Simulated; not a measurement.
## Molecular dynamics, with input and output: GeN2H9Cl (part 1 of 3)

GeN2H9Cl, computed with UHF/def2-SVP.

It belongs to a series of runs on one base structure; here: dynamics from the highest image of the converged band. Figures and captions count atoms from 1; the log counts them from 0 in places.

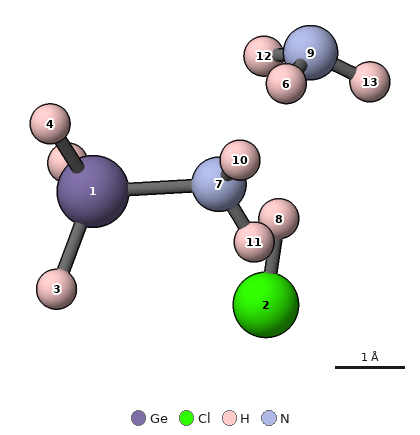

Figure 1. The input geometry (ball-and-stick view, seen at a tilt; atoms are numbered from 1 in the order of the input). Sticks mark near contacts.

**Input**
```yaml
crystal:
  periodic: [false, false, false]
  atoms:
    - { symbol: Ge, position_ang: [-1.386181, 0.01805, -1.532198] }
    - { symbol: Cl, position_ang: [2.564473, -0.87705, -0.706667] }
    - { symbol: H, position_ang: [-1.254693, -0.856238, -2.788398] }
    - { symbol: H, position_ang: [-2.836822, 0.489171, -1.373319] }
    - { symbol: H, position_ang: [-0.457734, 1.229885, -1.670165] }
    - { symbol: H, position_ang: [0.302074, 0.536533, 1.54416] }
    - { symbol: "N", position_ang: [-0.951613, -0.90766, 0.001916] }
    - { symbol: H, position_ang: [2.013274, -0.175242, 0.20454] }
    - { symbol: "N", position_ang: [0.961435, 1.112417, 2.040206] }
    - { symbol: H, position_ang: [-1.734559, -1.272794, 0.513252] }
    - { symbol: H, position_ang: [-0.268035, -1.63479, -0.108267] }
    - { symbol: H, position_ang: [1.367985, 1.79006, 1.422217] }
    - { symbol: H, position_ang: [1.680495, 0.547656, 2.452826] }
magnetization:
  spin_polarized: true
basis:
  gaussian: { orbitals: def2-SVP }
hamiltonian:
  xc: hf
md:
  timestep: 0.5
  n_steps: 200
  ensemble: nve
  temperature: 100.0
  initial_velocities: maxwell_boltzmann
  seed: 3136
```

Hardware: 4 threads of Arm Neoverse N1, 16 GiB of memory available, shared host.

Launched with:
```bash
dft run input.yaml --threads 4 --pin off --max-ram 5120MiB --backend cpu --events-out ev --progress --plain --runs-dir out
```

**Output**
```
Engine: dft, aarch64-unknown-linux-gnu
Functional definition: HF
  exchange = exact_x
  correlation = 0
1326 factors; integrals over basis functions are off by at most 3.2e-4 eV
mean field evaluation 1: about -72066.0899 eV, gradient 2.8e1 eV
mean field evaluation 2: about -72066.0914 eV, gradient 2.8e1 eV
mean field evaluation 4: about -72069.7127 eV, gradient 2.2e0 eV
mean field evaluation 8: about -72069.7478 eV, gradient 2.7e-4 eV
mean field -72069.74783275 eV, -2648.5143822241 hartree, gradient 1.1e-5 eV, S^2 0.000000; 0 other end points of the search recorded, 0 dependent functions left out
the calculation of the forces begins
reference -72069.74783275 eV, -2648.5143822241 hartree; 36, 36 occupied and 87, 87 virtual orbitals, 1326 factors
md step     0: t =     0.00 fs  T =   100.0 K  F+E_penalty+E_count = -72069.74783275 eV  E_kin = 0.142186 eV  conserved = -72069.60564675 eV  (30 SCF iters)
these checks for a lower state are left out or cut short: starts, cluster_reference, orbital_swaps, neighbouring_geometries, increment
1326 factors; integrals over basis functions are off by at most 3.1e-4 eV
mean field evaluation 16: about -72069.7426 eV, gradient 2.4e-5 eV
mean field -72069.74258081 eV, -2648.5141892188 hartree, gradient 2.4e-5 eV, S^2 0.000000; 0 other end points of the search recorded, 0 dependent functions left out
the calculation of the forces begins
reference -72069.74258081 eV, -2648.5141892188 hartree; 36, 36 occupied and 87, 87 virtual orbitals, 1326 factors
md step     1: t =     0.50 fs  T =    96.4 K  F+E_penalty+E_count = -72069.74258081 eV  E_kin = 0.137096 eV  conserved = -72069.60548461 eV  (25 SCF iters)
[... from here on the SCF iterations and repeated set-up lines of each step are left out, up to the last step ...]
md step     2: t =     1.00 fs  T =    87.4 K  F+E_penalty+E_count = -72069.72934712 eV  E_kin = 0.124210 eV  conserved = -72069.60513695 eV  (25 SCF iters)
md step     3: t =     1.50 fs  T =    76.5 K  F+E_penalty+E_count = -72069.71346808 eV  E_kin = 0.108706 eV  conserved = -72069.60476243 eV  (25 SCF iters)
md step     4: t =     2.00 fs  T =    67.7 K  F+E_penalty+E_count = -72069.70075818 eV  E_kin = 0.096247 eV  conserved = -72069.60451152 eV  (26 SCF iters)
md step     5: t =     2.50 fs  T =    63.8 K  F+E_penalty+E_count = -72069.69513804 eV  E_kin = 0.090666 eV  conserved = -72069.60447246 eV  (26 SCF iters)
md step     6: t =     3.00 fs  T =    65.1 K  F+E_penalty+E_count = -72069.69723129 eV  E_kin = 0.092586 eV  conserved = -72069.60464528 eV  (26 SCF iters)
md step     7: t =     3.50 fs  T =    69.9 K  F+E_penalty+E_count = -72069.70435246 eV  E_kin = 0.099403 eV  conserved = -72069.60494946 eV  (25 SCF iters)
md step     8: t =     4.00 fs  T =    74.9 K  F+E_penalty+E_count = -72069.71178609 eV  E_kin = 0.106532 eV  conserved = -72069.60525379 eV  (24 SCF iters)
md step     9: t =     4.50 fs  T =    77.0 K  F+E_penalty+E_count = -72069.71486949 eV  E_kin = 0.109450 eV  conserved = -72069.60541990 eV  (25 SCF iters)
md step    10: t =     5.00 fs  T =    74.4 K  F+E_penalty+E_count = -72069.71116424 eV  E_kin = 0.105810 eV  conserved = -72069.60535456 eV  (25 SCF iters)
md step    11: t =     5.50 fs  T =    68.1 K  F+E_penalty+E_count = -72069.70185050 eV  E_kin = 0.096781 eV  conserved = -72069.60506995 eV  (24 SCF iters)
md step    12: t =     6.00 fs  T =    61.0 K  F+E_penalty+E_count = -72069.69144227 eV  E_kin = 0.086729 eV  conserved = -72069.60471284 eV  (25 SCF iters)
md step    13: t =     6.50 fs  T =    56.9 K  F+E_penalty+E_count = -72069.68546308 eV  E_kin = 0.080957 eV  conserved = -72069.60450619 eV  (26 SCF iters)
md step    14: t =     7.00 fs  T =    58.0 K  F+E_penalty+E_count = -72069.68705885 eV  E_kin = 0.082459 eV  conserved = -72069.60459997 eV  (26 SCF iters)
md step    15: t =     7.50 fs  T =    63.2 K  F+E_penalty+E_count = -72069.69477427 eV  E_kin = 0.089827 eV  conserved = -72069.60494688 eV  (26 SCF iters)
md step    16: t =     8.00 fs  T =    68.9 K  F+E_penalty+E_count = -72069.70327985 eV  E_kin = 0.097949 eV  conserved = -72069.60533082 eV  (25 SCF iters)
md step    17: t =     8.50 fs  T =    71.1 K  F+E_penalty+E_count = -72069.70662473 eV  E_kin = 0.101100 eV  conserved = -72069.60552466 eV  (25 SCF iters)
md step    18: t =     9.00 fs  T =    67.7 K  F+E_penalty+E_count = -72069.70170702 eV  E_kin = 0.096275 eV  conserved = -72069.60543203 eV  (25 SCF iters)
md step    19: t =     9.50 fs  T =    59.6 K  F+E_penalty+E_count = -72069.68981571 eV  E_kin = 0.084697 eV  conserved = -72069.60511860 eV  (26 SCF iters)
md step    20: t =    10.00 fs  T =    49.9 K  F+E_penalty+E_count = -72069.67569644 eV  E_kin = 0.070948 eV  conserved = -72069.60474870 eV  (25 SCF iters)
md step    21: t =    10.50 fs  T =    42.6 K  F+E_penalty+E_count = -72069.66504852 eV  E_kin = 0.060559 eV  conserved = -72069.60448966 eV  (25 SCF iters)
md step    22: t =    11.00 fs  T =    40.4 K  F+E_penalty+E_count = -72069.66190779 eV  E_kin = 0.057468 eV  conserved = -72069.60443933 eV  (26 SCF iters)
md step    23: t =    11.50 fs  T =    43.9 K  F+E_penalty+E_count = -72069.66708396 eV  E_kin = 0.062486 eV  conserved = -72069.60459810 eV  (31 SCF iters)
md step    24: t =    12.00 fs  T =    51.5 K  F+E_penalty+E_count = -72069.67811225 eV  E_kin = 0.073224 eV  conserved = -72069.60488806 eV  (26 SCF iters)
md step    25: t =    12.50 fs  T =    60.0 K  F+E_penalty+E_count = -72069.69046121 eV  E_kin = 0.085268 eV  conserved = -72069.60519276 eV  (25 SCF iters)
md step    26: t =    13.00 fs  T =    66.1 K  F+E_penalty+E_count = -72069.69939180 eV  E_kin = 0.093999 eV  conserved = -72069.60539276 eV  (25 SCF iters)
md step    27: t =    13.50 fs  T =    67.8 K  F+E_penalty+E_count = -72069.70186437 eV  E_kin = 0.096466 eV  conserved = -72069.60539849 eV  (26 SCF iters)
md step    28: t =    14.00 fs  T =    65.2 K  F+E_penalty+E_count = -72069.69791637 eV  E_kin = 0.092723 eV  conserved = -72069.60519308 eV  (25 SCF iters)
md step    29: t =    14.50 fs  T =    60.5 K  F+E_penalty+E_count = -72069.69084176 eV  E_kin = 0.085971 eV  conserved = -72069.60487051 eV  (25 SCF iters)
md step    30: t =    15.00 fs  T =    57.0 K  F+E_penalty+E_count = -72069.68566047 eV  E_kin = 0.081044 eV  conserved = -72069.60461670 eV  (25 SCF iters)
md step    31: t =    15.50 fs  T =    57.4 K  F+E_penalty+E_count = -72069.68625934 eV  E_kin = 0.081658 eV  conserved = -72069.60460120 eV  (26 SCF iters)
md step    32: t =    16.00 fs  T =    61.9 K  F+E_penalty+E_count = -72069.69286657 eV  E_kin = 0.088024 eV  conserved = -72069.60484267 eV  (26 SCF iters)
md step    33: t =    16.50 fs  T =    68.0 K  F+E_penalty+E_count = -72069.70180088 eV  E_kin = 0.096620 eV  conserved = -72069.60518135 eV  (25 SCF iters)
md step    34: t =    17.00 fs  T =    72.1 K  F+E_penalty+E_count = -72069.70787080 eV  E_kin = 0.102474 eV  conserved = -72069.60539708 eV  (24 SCF iters)
md step    35: t =    17.50 fs  T =    72.0 K  F+E_penalty+E_count = -72069.70769655 eV  E_kin = 0.102332 eV  conserved = -72069.60536476 eV  (25 SCF iters)
md step    36: t =    18.00 fs  T =    67.9 K  F+E_penalty+E_count = -72069.70164723 eV  E_kin = 0.096526 eV  conserved = -72069.60512146 eV  (25 SCF iters)
md step    37: t =    18.50 fs  T =    62.3 K  F+E_penalty+E_count = -72069.69334809 eV  E_kin = 0.088531 eV  conserved = -72069.60481716 eV  (25 SCF iters)
md step    38: t =    19.00 fs  T =    58.3 K  F+E_penalty+E_count = -72069.68743521 eV  E_kin = 0.082825 eV  conserved = -72069.60461070 eV  (26 SCF iters)
md step    39: t =    19.50 fs  T =    58.0 K  F+E_penalty+E_count = -72069.68711215 eV  E_kin = 0.082526 eV  conserved = -72069.60458586 eV  (26 SCF iters)
md step    40: t =    20.00 fs  T =    61.9 K  F+E_penalty+E_count = -72069.69280383 eV  E_kin = 0.088073 eV  conserved = -72069.60473052 eV  (25 SCF iters)
md step    41: t =    20.50 fs  T =    68.4 K  F+E_penalty+E_count = -72069.70227642 eV  E_kin = 0.097306 eV  conserved = -72069.60497075 eV  (25 SCF iters)
md step    42: t =    21.00 fs  T =    74.9 K  F+E_penalty+E_count = -72069.71176328 eV  E_kin = 0.106548 eV  conserved = -72069.60521566 eV  (25 SCF iters)
md step    43: t =    21.50 fs  T =    78.8 K  F+E_penalty+E_count = -72069.71741455 eV  E_kin = 0.112031 eV  conserved = -72069.60538377 eV  (26 SCF iters)
md step    44: t =    22.00 fs  T =    78.2 K  F+E_penalty+E_count = -72069.71663002 eV  E_kin = 0.111218 eV  conserved = -72069.60541173 eV  (25 SCF iters)
md step    45: t =    22.50 fs  T =    73.0 K  F+E_penalty+E_count = -72069.70907207 eV  E_kin = 0.103802 eV  conserved = -72069.60526968 eV  (26 SCF iters)
md step    46: t =    23.00 fs  T =    64.8 K  F+E_penalty+E_count = -72069.69708355 eV  E_kin = 0.092092 eV  conserved = -72069.60499204 eV  (25 SCF iters)
md step    47: t =    23.50 fs  T =    56.5 K  F+E_penalty+E_count = -72069.68506524 eV  E_kin = 0.080369 eV  conserved = -72069.60469619 eV  (25 SCF iters)
md step    48: t =    24.00 fs  T =    51.4 K  F+E_penalty+E_count = -72069.67761401 eV  E_kin = 0.073073 eV  conserved = -72069.60454079 eV  (32 SCF iters)
md step    49: t =    24.50 fs  T =    51.0 K  F+E_penalty+E_count = -72069.67711385 eV  E_kin = 0.072492 eV  conserved = -72069.60462227 eV  (25 SCF iters)
md step    50: t =    25.00 fs  T =    54.5 K  F+E_penalty+E_count = -72069.68232144 eV  E_kin = 0.077432 eV  conserved = -72069.60488970 eV  (26 SCF iters)
md step    51: t =    25.50 fs  T =    59.1 K  F+E_penalty+E_count = -72069.68915832 eV  E_kin = 0.083988 eV  conserved = -72069.60517005 eV  (25 SCF iters)
md step    52: t =    26.00 fs  T =    61.9 K  F+E_penalty+E_count = -72069.69331109 eV  E_kin = 0.088018 eV  conserved = -72069.60529304 eV  (25 SCF iters)
md step    53: t =    26.50 fs  T =    61.6 K  F+E_penalty+E_count = -72069.69280986 eV  E_kin = 0.087604 eV  conserved = -72069.60520551 eV  (25 SCF iters)
md step    54: t =    27.00 fs  T =    59.0 K  F+E_penalty+E_count = -72069.68887391 eV  E_kin = 0.083884 eV  conserved = -72069.60498983 eV  (25 SCF iters)
md step    55: t =    27.50 fs  T =    56.2 K  F+E_penalty+E_count = -72069.68471672 eV  E_kin = 0.079928 eV  conserved = -72069.60478899 eV  (26 SCF iters)
md step    56: t =    28.00 fs  T =    55.3 K  F+E_penalty+E_count = -72069.68339311 eV  E_kin = 0.078684 eV  conserved = -72069.60470958 eV  (25 SCF iters)
md step    57: t =    28.50 fs  T =    57.2 K  F+E_penalty+E_count = -72069.68614608 eV  E_kin = 0.081375 eV  conserved = -72069.60477119 eV  (26 SCF iters)
md step    58: t =    29.00 fs  T =    61.3 K  F+E_penalty+E_count = -72069.69204256 eV  E_kin = 0.087119 eV  conserved = -72069.60492363 eV  (25 SCF iters)
md step    59: t =    29.50 fs  T =    65.8 K  F+E_penalty+E_count = -72069.69869772 eV  E_kin = 0.093603 eV  conserved = -72069.60509511 eV  (26 SCF iters)
md step    60: t =    30.00 fs  T =    69.0 K  F+E_penalty+E_count = -72069.70339320 eV  E_kin = 0.098168 eV  conserved = -72069.60522567 eV  (26 SCF iters)
md step    61: t =    30.50 fs  T =    69.5 K  F+E_penalty+E_count = -72069.70406475 eV  E_kin = 0.098792 eV  conserved = -72069.60527232 eV  (25 SCF iters)
md step    62: t =    31.00 fs  T =    66.7 K  F+E_penalty+E_count = -72069.70002159 eV  E_kin = 0.094815 eV  conserved = -72069.60520690 eV  (26 SCF iters)
md step    63: t =    31.50 fs  T =    61.4 K  F+E_penalty+E_count = -72069.69238023 eV  E_kin = 0.087351 eV  conserved = -72069.60502917 eV  (25 SCF iters)
md step    64: t =    32.00 fs  T =    55.7 K  F+E_penalty+E_count = -72069.68400187 eV  E_kin = 0.079209 eV  conserved = -72069.60479310 eV  (26 SCF iters)
md step    65: t =    32.50 fs  T =    52.0 K  F+E_penalty+E_count = -72069.67858259 eV  E_kin = 0.073971 eV  conserved = -72069.60461113 eV  (25 SCF iters)
md step    66: t =    33.00 fs  T =    52.3 K  F+E_penalty+E_count = -72069.67890807 eV  E_kin = 0.074308 eV  conserved = -72069.60460051 eV  (26 SCF iters)
md step    67: t =    33.50 fs  T =    56.5 K  F+E_penalty+E_count = -72069.68511530 eV  E_kin = 0.080324 eV  conserved = -72069.60479154 eV  (24 SCF iters)
md step    68: t =    34.00 fs  T =    62.7 K  F+E_penalty+E_count = -72069.69429554 eV  E_kin = 0.089214 eV  conserved = -72069.60508108 eV  (25 SCF iters)
md step    69: t =    34.50 fs  T =    68.1 K  F+E_penalty+E_count = -72069.70207026 eV  E_kin = 0.096776 eV  conserved = -72069.60529417 eV  (25 SCF iters)
md step    70: t =    35.00 fs  T =    70.3 K  F+E_penalty+E_count = -72069.70520612 eV  E_kin = 0.099894 eV  conserved = -72069.60531228 eV  (25 SCF iters)
md step    71: t =    35.50 fs  T =    69.1 K  F+E_penalty+E_count = -72069.70338815 eV  E_kin = 0.098231 eV  conserved = -72069.60515701 eV  (26 SCF iters)
md step    72: t =    36.00 fs  T =    66.1 K  F+E_penalty+E_count = -72069.69892130 eV  E_kin = 0.093962 eV  conserved = -72069.60495922 eV  (26 SCF iters)
md step    73: t =    36.50 fs  T =    63.3 K  F+E_penalty+E_count = -72069.69479497 eV  E_kin = 0.089946 eV  conserved = -72069.60484935 eV  (25 SCF iters)
md step    74: t =    37.00 fs  T =    61.8 K  F+E_penalty+E_count = -72069.69271444 eV  E_kin = 0.087846 eV  conserved = -72069.60486795 eV  (32 SCF iters)
md step    75: t =    37.50 fs  T =    61.5 K  F+E_penalty+E_count = -72069.69243192 eV  E_kin = 0.087467 eV  conserved = -72069.60496525 eV  (26 SCF iters)
md step    76: t =    38.00 fs  T =    61.5 K  F+E_penalty+E_count = -72069.69243943 eV  E_kin = 0.087375 eV  conserved = -72069.60506483 eV  (26 SCF iters)
md step    77: t =    38.50 fs  T =    60.5 K  F+E_penalty+E_count = -72069.69112742 eV  E_kin = 0.086009 eV  conserved = -72069.60511807 eV  (24 SCF iters)
md step    78: t =    39.00 fs  T =    58.0 K  F+E_penalty+E_count = -72069.68758630 eV  E_kin = 0.082474 eV  conserved = -72069.60511219 eV  (25 SCF iters)
md step    79: t =    39.50 fs  T =    54.0 K  F+E_penalty+E_count = -72069.68187808 eV  E_kin = 0.076829 eV  conserved = -72069.60504938 eV  (25 SCF iters)
md step    80: t =    40.00 fs  T =    49.3 K  F+E_penalty+E_count = -72069.67503020 eV  E_kin = 0.070094 eV  conserved = -72069.60493604 eV  (26 SCF iters)
md step    81: t =    40.50 fs  T =    45.1 K  F+E_penalty+E_count = -72069.66889764 eV  E_kin = 0.064102 eV  conserved = -72069.60479577 eV  (25 SCF iters)
md step    82: t =    41.00 fs  T =    42.9 K  F+E_penalty+E_count = -72069.66571893 eV  E_kin = 0.061030 eV  conserved = -72069.60468849 eV  (26 SCF iters)
md step    83: t =    41.50 fs  T =    43.9 K  F+E_penalty+E_count = -72069.66714975 eV  E_kin = 0.062455 eV  conserved = -72069.60469481 eV  (25 SCF iters)
md step    84: t =    42.00 fs  T =    48.0 K  F+E_penalty+E_count = -72069.67305689 eV  E_kin = 0.068203 eV  conserved = -72069.60485411 eV  (26 SCF iters)
md step    85: t =    42.50 fs  T =    53.4 K  F+E_penalty+E_count = -72069.68098961 eV  E_kin = 0.075885 eV  conserved = -72069.60510492 eV  (26 SCF iters)
md step    86: t =    43.00 fs  T =    57.6 K  F+E_penalty+E_count = -72069.68716184 eV  E_kin = 0.081861 eV  conserved = -72069.60530035 eV  (26 SCF iters)
md step    87: t =    43.50 fs  T =    58.6 K  F+E_penalty+E_count = -72069.68865440 eV  E_kin = 0.083342 eV  conserved = -72069.60531282 eV  (25 SCF iters)
md step    88: t =    44.00 fs  T =    56.4 K  F+E_penalty+E_count = -72069.68529233 eV  E_kin = 0.080151 eV  conserved = -72069.60514089 eV  (26 SCF iters)
md step    89: t =    44.50 fs  T =    52.6 K  F+E_penalty+E_count = -72069.67965357 eV  E_kin = 0.074739 eV  conserved = -72069.60491419 eV  (26 SCF iters)
md step    90: t =    45.00 fs  T =    49.5 K  F+E_penalty+E_count = -72069.67515202 eV  E_kin = 0.070367 eV  conserved = -72069.60478476 eV  (25 SCF iters)
md step    91: t =    45.50 fs  T =    48.5 K  F+E_penalty+E_count = -72069.67376953 eV  E_kin = 0.068961 eV  conserved = -72069.60480896 eV  (26 SCF iters)
md step    92: t =    46.00 fs  T =    49.4 K  F+E_penalty+E_count = -72069.67517084 eV  E_kin = 0.070244 eV  conserved = -72069.60492680 eV  (25 SCF iters)
md step    93: t =    46.50 fs  T =    51.0 K  F+E_penalty+E_count = -72069.67754219 eV  E_kin = 0.072504 eV  conserved = -72069.60503792 eV  (26 SCF iters)
md step    94: t =    47.00 fs  T =    52.0 K  F+E_penalty+E_count = -72069.67908947 eV  E_kin = 0.074008 eV  conserved = -72069.60508196 eV  (26 SCF iters)
md step    95: t =    47.50 fs  T =    52.0 K  F+E_penalty+E_count = -72069.67901368 eV  E_kin = 0.073957 eV  conserved = -72069.60505634 eV  (26 SCF iters)
md step    96: t =    48.00 fs  T =    51.1 K  F+E_penalty+E_count = -72069.67763086 eV  E_kin = 0.072643 eV  conserved = -72069.60498749 eV  (26 SCF iters)
md step    97: t =    48.50 fs  T =    50.0 K  F+E_penalty+E_count = -72069.67600483 eV  E_kin = 0.071103 eV  conserved = -72069.60490232 eV  (26 SCF iters)
md step    98: t =    49.00 fs  T =    49.7 K  F+E_penalty+E_count = -72069.67550549 eV  E_kin = 0.070680 eV  conserved = -72069.60482538 eV  (25 SCF iters)
md step    99: t =    49.50 fs  T =    51.0 K  F+E_penalty+E_count = -72069.67736439 eV  E_kin = 0.072573 eV  conserved = -72069.60479169 eV  (32 SCF iters)
md step   100: t =    50.00 fs  T =    54.3 K  F+E_penalty+E_count = -72069.68208942 eV  E_kin = 0.077244 eV  conserved = -72069.60484493 eV  (26 SCF iters)
md step   101: t =    50.50 fs  T =    58.9 K  F+E_penalty+E_count = -72069.68881160 eV  E_kin = 0.083808 eV  conserved = -72069.60500312 eV  (25 SCF iters)
md step   102: t =    51.00 fs  T =    63.2 K  F+E_penalty+E_count = -72069.69507988 eV  E_kin = 0.089865 eV  conserved = -72069.60521488 eV  (25 SCF iters)
md step   103: t =    51.50 fs  T =    64.9 K  F+E_penalty+E_count = -72069.69770717 eV  E_kin = 0.092347 eV  conserved = -72069.60536063 eV  (26 SCF iters)
md step   104: t =    52.00 fs  T =    62.8 K  F+E_penalty+E_count = -72069.69458431 eV  E_kin = 0.089257 eV  conserved = -72069.60532738 eV  (25 SCF iters)
md step   105: t =    52.50 fs  T =    57.1 K  F+E_penalty+E_count = -72069.68632925 eV  E_kin = 0.081220 eV  conserved = -72069.60510886 eV  (25 SCF iters)
```

The run behind this (13 atoms in its input) needed 9.8 min of wall time on 4 threads of Arm Neoverse N1. The machine was shared, so the time is rough. The program was a development build.
